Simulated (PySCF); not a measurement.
**C7H13 (SMILES [CH2][C@H](CC)C1CC1) (doublet): density, localisation and related maps**

```xyz
20

C     0.7932    1.6158   -0.3429
C     0.2170    0.3383    0.1154
C     1.1529   -0.8473   -0.1687
C     2.4442   -0.7456    0.6330
C    -1.1241    0.0987   -0.5873
C    -2.3778    0.7125   -0.0479
C    -2.1620   -0.7673    0.0607
H     0.5687    2.5344    0.1627
H     1.2949    1.6668   -1.2904
H     0.0205    0.3877    1.1924
H     0.6357   -1.7760    0.0815
H     1.3842   -0.8692   -1.2358
H     3.1062   -1.5772    0.4024
H     2.9582    0.1845    0.4004
H     2.2330   -0.7602    1.7003
H    -1.0301    0.0359   -1.6647
H    -3.1163    1.0807   -0.7441
H    -2.3080    1.2988    0.8558
H    -1.9463   -1.1757    1.0367
H    -2.7493   -1.4248   -0.5628
```

Geometry: GFN2-xTB.

The calculation used UKS B3LYP, pcH-1 on C H, non-relativistic, mean-field spin-orbit, GIAO (PySCF 2.14.0, density-fitted response routines).

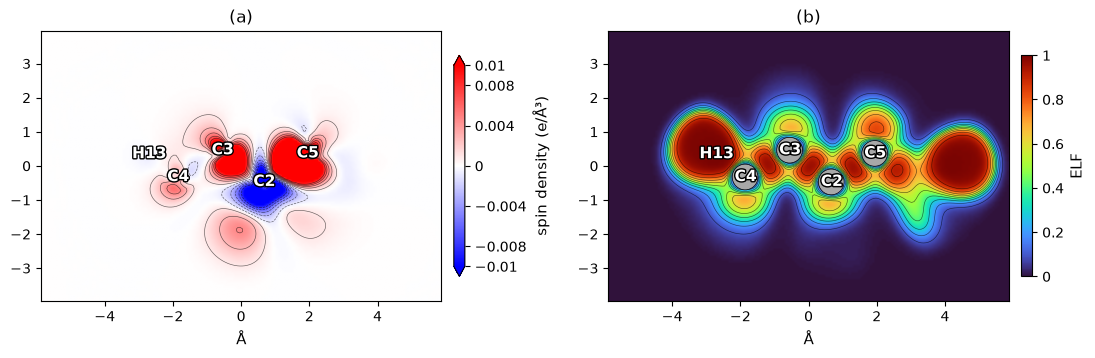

Figure 1. (a) spin density (α minus β); (b) electron localisation function on the plane of atoms C3, C4 and H13. Grey discs cover the atomic cores in the ELF map.

What does the map show?

The plane passes through C and H nuclei. C–H (1.09 Å): the ELF climbs to about 1 towards the hydrogen, as it does in any bond to H (an ordinary covalent bond to hydrogen). C–C (1.52 Å): the ELF peaks at about 0.95 between the atoms; a shared electron pair. The unpaired spin (1 electron) lies mostly on C1 (about 0.7), in electrons by Hirshfeld's partition.

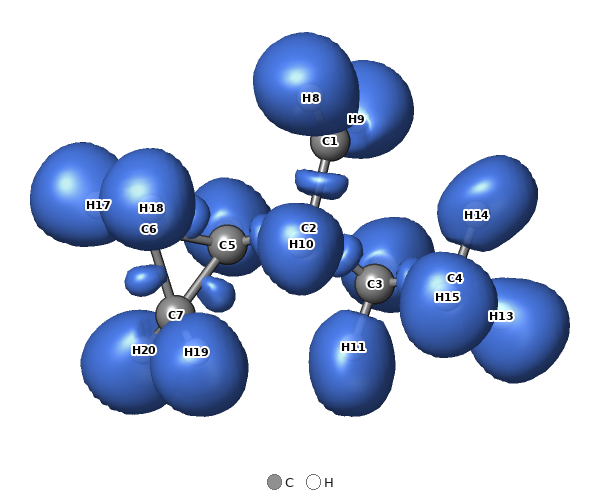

Figure 2. Isosurface of the electron localisation function at 0.85 (blue), seen across its widest extent. Core shells and regions of very low density are left out.

What do the ELF domains correspond to?

The ELF exceeds this value in seven regions between bonded C–C atoms (shared pairs) and 13 regions around hydrogen nuclei. Along the contacts the grid gives the following. C–C (1.47 Å): the ELF peaks at about 0.95 between the atoms; a shared electron pair. C–H (1.07 Å): the ELF climbs to about 1 towards the hydrogen; an ordinary covalent bond to hydrogen.

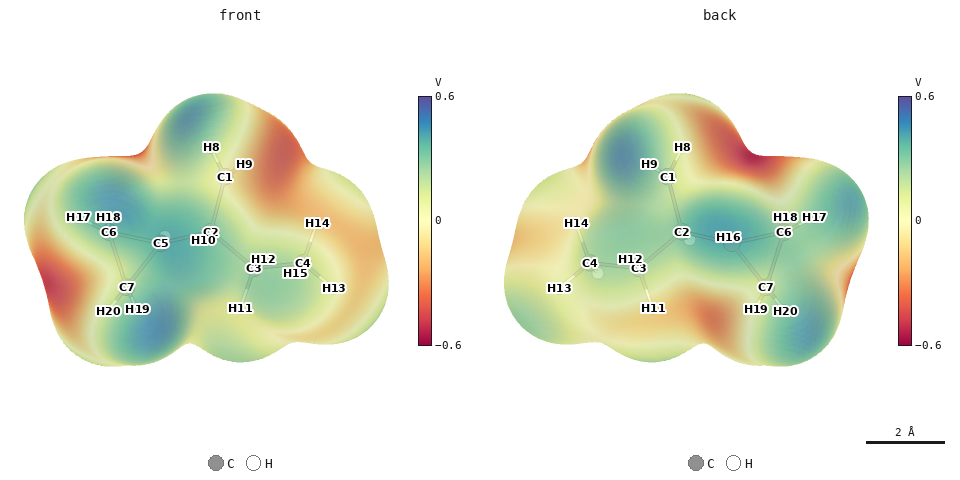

Figure 3. The electrostatic potential painted on the density surface at 0.001 e/bohr³, seen from the front and from behind; red is negative and blue positive.

Describe the electrostatic potential map.

The most negative region (about −0.5 V) lies over C1, C5, C6 and C7, the most positive (about +0.5 V) over the H atoms.

The PySCF run behind this (20 atoms in its input) took 83 s (wall time) on one thread of Arm Neoverse V1, with a peak memory of 1.1 GiB. The host was shared with other jobs.
